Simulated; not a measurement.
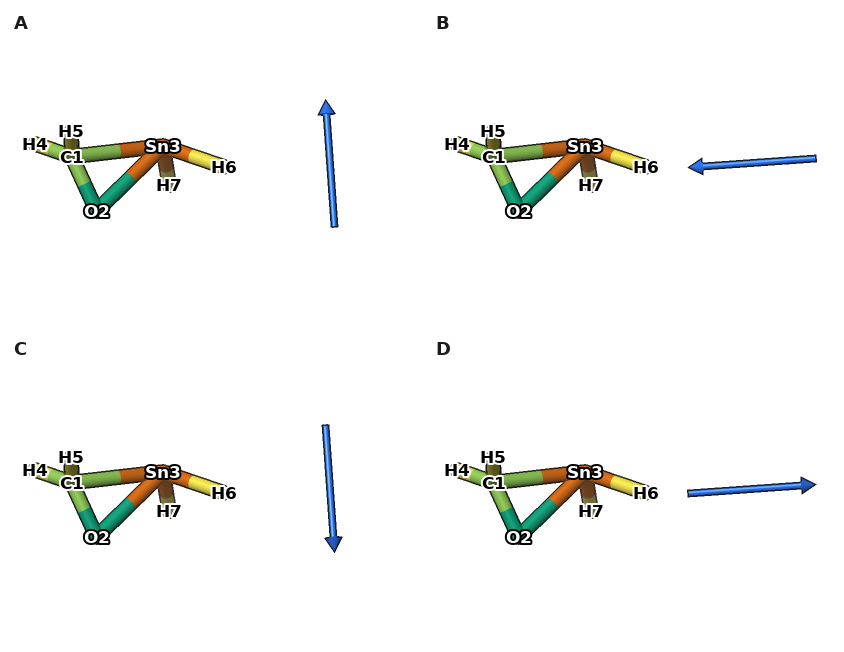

The same molecule four times, each with an arrow. The geometry was computed by an optimisation with PBE0-D4/def2-TZVP. No frequency run is at hand to confirm it as a minimum. Method: RKS PBE0-D4/def2-TZVP, core potentials on Sn.

Which arrow points along the dipole moment, from the negative to the positive end?

Answer. A. The dipole moment is 2.22 D; it points from the side of O2 to the side of H4, H5 (the outermost atoms at the two ends).

Cost: the PBE0-D4/def2-TZVP relaxation behind this (7 atoms in its input) took 30 s of wall time on 2 threads of Arm Neoverse V2. The host was shared with other jobs. The program was a development build.
